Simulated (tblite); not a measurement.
## C3H10N2: frequency calculation

The run: frequency calculation of C3H10N2 (trimethylhydrazine), SMILES CNN(C)C. Method and program: GFN2-xTB harmonic vibrations, gas phase (tblite 0.8.0).

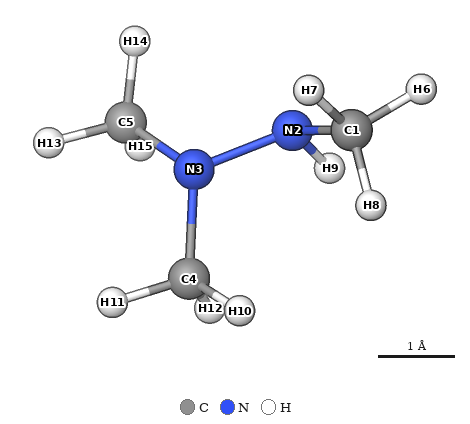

The input geometry (ball-and-stick view, seen at a tilt; atoms are numbered from 1 in the order of the input). Bond lengths as drawn: C–H 1.09 to 1.10 Å, C–N 1.45 Å, H–N 1.03 Å and N–N 1.41 Å.

Input:
```
{"job": {"kind": "ir", "xc": "GFN2-xTB", "basis": "xTB"}, "charge": 0, "multiplicity": 1}
C      1.760294    -0.683220     0.716387
N      0.828137    -0.454341    -0.365228
N     -0.190140     0.465308    -0.019901
C     -1.304366    -0.139317     0.685093
C     -0.624407     1.163397    -1.212484
H      2.588099    -1.275970     0.329954
H      2.135415     0.285014     1.041956
H      1.332899    -1.202366     1.586052
H      0.437295    -1.341565    -0.698656
H     -0.939272    -0.624579     1.589519
H     -2.004797     0.641977     0.973357
H     -1.837525    -0.884286     0.070162
H     -1.278889     1.982653    -0.920668
H      0.255202     1.565316    -1.708520
H     -1.162358     0.509968    -1.916278
```

The first line tells a small driver script what to run in tblite; the rest is the geometry in Å.

Hardware: 1 CPU thread, shared host.

Launched with:
```bash
OMP_NUM_THREADS=1 python <driver script> task.json out
```

Output:
```
mode    cm-1     km/mol
  1     104.1      1.49
  2     189.8      1.99
  3     199.8      0.03
  4     215.1      0.40
  5     282.5      7.07
  6     393.2      1.33
  7     417.1      3.69
  8     478.8      4.10
  9     799.0     53.34
 10     884.9     37.48
 11     994.3      5.34
 12    1023.3     11.22
 13    1069.5      1.35
 14    1107.4      8.71
 15    1113.1      3.34
 16    1133.1     14.07
 17    1188.8     12.29
 18    1214.7      1.24
 19    1249.8      1.69
 20    1391.5      1.92
 21    1399.6      1.19
 22    1408.7      2.13
 23    1415.5      0.59
 24    1475.6      4.34
 25    1479.5      8.39
 26    1480.6      1.27
 27    1487.9      1.53
 28    1494.6      0.67
 29    1496.9      9.79
 30    2830.8     76.61
 31    2859.3    113.40
 32    2869.9     96.23
 33    3014.1     17.59
 34    3015.4     32.97
 35    3019.0     40.53
 36    3024.9     50.51
 37    3031.9     22.28
 38    3045.8     26.36
 39    3187.3     59.87
```

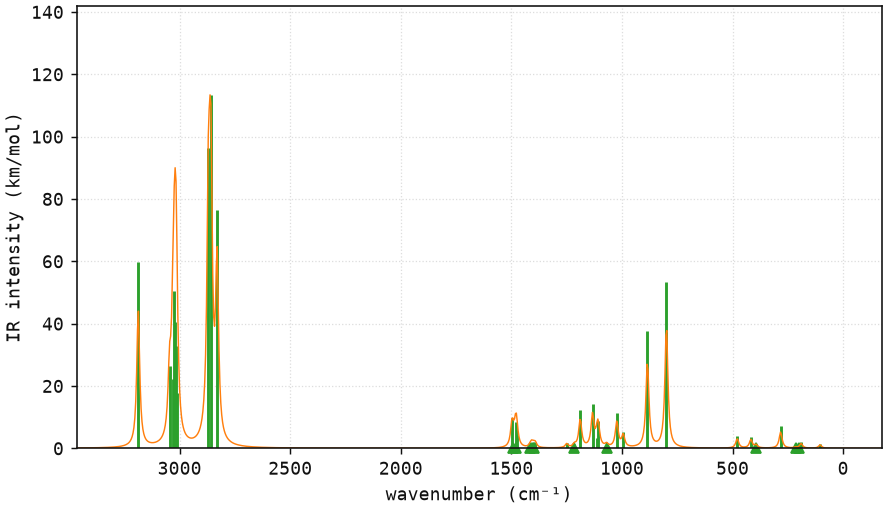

Harmonic infrared spectrum, unscaled: sticks (degenerate modes added up, dark ones marked on the axis) with a Lorentzian envelope of 16 cm⁻¹ full width, scaled to the tallest stick. 39 modes from 104 to 3187 cm⁻¹, none imaginary. The strongest line is at 2859 cm⁻¹ (113 km/mol).

Key numbers:

```json
{"quantity": "outcome", "value": "converged"}
{"quantity": "total energy", "value": "−471.5211 eV"}
{"quantity": "zero-point energy", "value": "83.6120 kcal/mol"}
{"quantity": "peak memory", "value": "0.18 GiB"}
```
